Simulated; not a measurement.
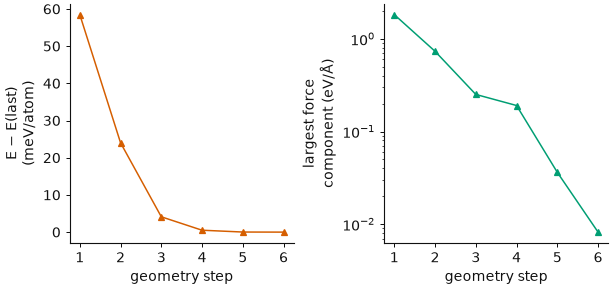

History of a geometry optimisation. The run: Th7Ir16 (defect cell, 23 atoms in the cell), by DFT PBE, scalar-relativistic, plane waves, PAW; cutoff 420 eV, 3×3×3 k-mesh, Gaussian smearing of 0.05 eV. Only the atoms move.

The optimisation met its thresholds at geometry 6, counting the start as the first. The energy fell by about 58 meV/atom from the first step to the last. The largest force component goes from about 1.8 eV/Å at the start to 8 × 10⁻³ eV/Å at the end.

Cost: the PBE relaxation behind this (23 atoms in its input) took 2.1 min of wall time on 8 threads of AMD EPYC 7R43 (Zen 3), with a peak memory of 3.8 GiB. The host was shared, and the program was a development build.
